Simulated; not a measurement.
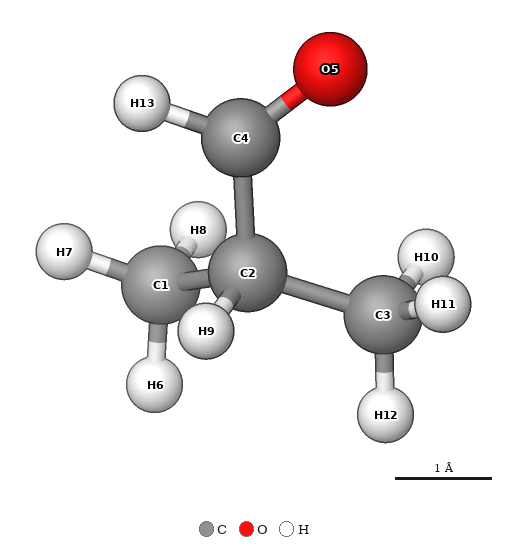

**Figure 1.** The input geometry (ball-and-stick view, seen at a tilt; atoms are numbered from 1 in the order of the input). Bond lengths as drawn: C–C 1.50 to 1.53 Å, C–H 1.09 to 1.11 Å and C–O 1.20 Å.

**C4H8O: energy and gradient calculation**

C4H8O, computed with B3LYP/6-311+G**, RKS.

The geometry comes from this level: PBE0-D4/def2-TZVP. Figures and captions count atoms from 1; the log counts them from 0 in places.

### The program's output
```
Functional definition: B3LYP
  name "B3LYP"
  parameter a0 = 0.2
  parameter ax = 0.72
  parameter ac = 0.81
  exchange = (1 - a0 - ax)*slater_x + ax*b88_x + a0*exact_x
  correlation = (1 - ac)*vwn_rpa_c + ac*lyp_c
1262 factors; their error is unknown
mean field evaluation 1: about -6314.2989 eV, gradient 7.7e1 eV
mean field evaluation 2: about -6301.8611 eV, gradient 1.1e2 eV
mean field evaluation 4: about -6327.3378 eV, gradient 1.0e1 eV
mean field evaluation 8: about -6327.5033 eV, gradient 1.5e-1 eV
mean field evaluation 16: about -6327.5034 eV, gradient 7.2e-5 eV
mean field -6327.50339569 eV, -232.5314608559 hartree, gradient 7.2e-5 eV, S^2 0.000000; 0 other end points of the search recorded, 0 dependent functions left out
the calculation of the forces begins
reference -6327.50372198 eV, -232.5314728467 hartree; 20, 20 occupied and 138, 138 virtual orbitals, 1262 factors
Total energy: -6327.50372198 eV, -232.5314728467 hartree
Atom 0 at    -1.381890    -0.060120     0.178630 Å, force    -0.292445     0.023586    -0.003245 eV/Å
Atom 1 at     0.126100    -0.300370     0.217550 Å, force     0.048461    -0.186568     0.126717 eV/Å
Atom 2 at     0.759150    -0.327380    -1.158660 Å, force     0.123565    -0.027870    -0.260852 eV/Å
Atom 3 at     0.762740     0.720380     1.121830 Å, force    -0.253925    -0.138587     0.300991 eV/Å
Atom 4 at     1.669920     1.445690     0.821110 Å, force     0.425166     0.361309    -0.090105 eV/Å
Atom 5 at    -1.882400    -0.862960    -0.365580 Å, force    -0.035160    -0.018191    -0.013035 eV/Å
Atom 6 at    -1.810770    -0.017890     1.183180 Å, force    -0.037103    -0.001869     0.020401 eV/Å
Atom 7 at    -1.609660     0.881990    -0.326920 Å, force    -0.030175     0.027626    -0.013286 eV/Å
Atom 8 at     0.292210    -1.264100     0.723450 Å, force     0.005977    -0.032107     0.007431 eV/Å
Atom 9 at     0.607690     0.625740    -1.670150 Å, force     0.006096     0.017888    -0.037329 eV/Å
Atom 10 at     1.835080    -0.495170    -1.096120 Å, force     0.030265    -0.012385    -0.024233 eV/Å
Atom 11 at     0.317130    -1.117560    -1.769110 Å, force    -0.000560    -0.025919    -0.034270 eV/Å
Atom 12 at     0.314690     0.771760     2.140810 Å, force     0.009840     0.013088     0.020815 eV/Å
Dipole moment:    -0.444899    -0.403810     0.016507 e Å
```

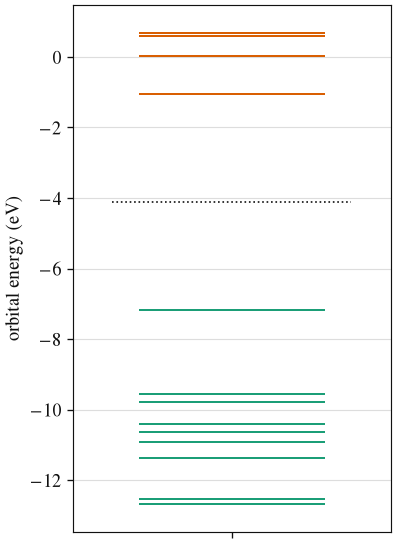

**Figure 2.** Orbital energies near the frontier; the dotted line parts filled from empty levels, and levels within 0.02 eV of each other stand side by side. Highest filled −7.17 eV, lowest empty −1.04 eV, 6.13 eV apart.

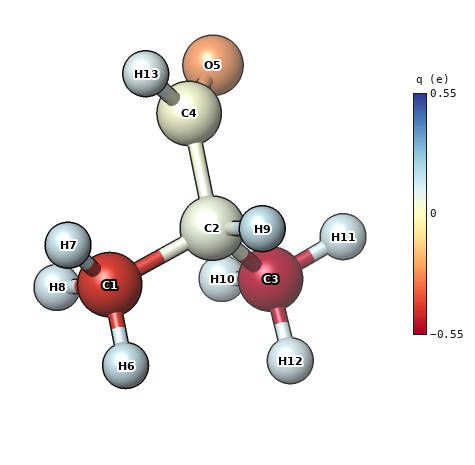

**Figure 3.** Mulliken charges, as the colour of each atom (ball-and-stick view, seen at a tilt; atoms are numbered from 1 in the order of the input). By element: C −0.52 to +0.06, O −0.27 and H +0.10 to +0.16 e.

This output came from the following input.

### Input
```yaml
crystal:
  periodic: [false, false, false]
  atoms:
    - {symbol: C, position_ang: [-1.381890, -0.060120, 0.178630]}
    - {symbol: C, position_ang: [0.126100, -0.300370, 0.217550]}
    - {symbol: C, position_ang: [0.759150, -0.327380, -1.158660]}
    - {symbol: C, position_ang: [0.762740, 0.720380, 1.121830]}
    - {symbol: O, position_ang: [1.669920, 1.445690, 0.821110]}
    - {symbol: H, position_ang: [-1.882400, -0.862960, -0.365580]}
    - {symbol: H, position_ang: [-1.810770, -0.017890, 1.183180]}
    - {symbol: H, position_ang: [-1.609660, 0.881990, -0.326920]}
    - {symbol: H, position_ang: [0.292210, -1.264100, 0.723450]}
    - {symbol: H, position_ang: [0.607690, 0.625740, -1.670150]}
    - {symbol: H, position_ang: [1.835080, -0.495170, -1.096120]}
    - {symbol: H, position_ang: [0.317130, -1.117560, -1.769110]}
    - {symbol: H, position_ang: [0.314690, 0.771760, 2.140810]}
basis:
  gaussian:
    orbitals: 6-311+G_st__st_.json
output: {forces: true, orbitals: {seedname: orbitals}}
hamiltonian:
  xc: {name: B3LYP}
```

Launched with:
```bash
dft run in.yaml --threads 1 --pin off --max-ram 3480MiB --events-out events.jsonl --progress --plain --runs-dir runs
```

### Key numbers

```csv
quantity,value
outcome,converged
total energy,−232.531473 hartree
basis functions,158
largest force,0.565 eV/Å
SCF solution under orbital rotations,stable
HOMO,−7.17 eV
LUMO,−1.04 eV
dipole moment,2.89 D
hardware,"1 thread of Arm Neoverse V1, 24 GiB of memory available, shared host"
wall time,9.3 s
peak memory,0.33 GiB
```
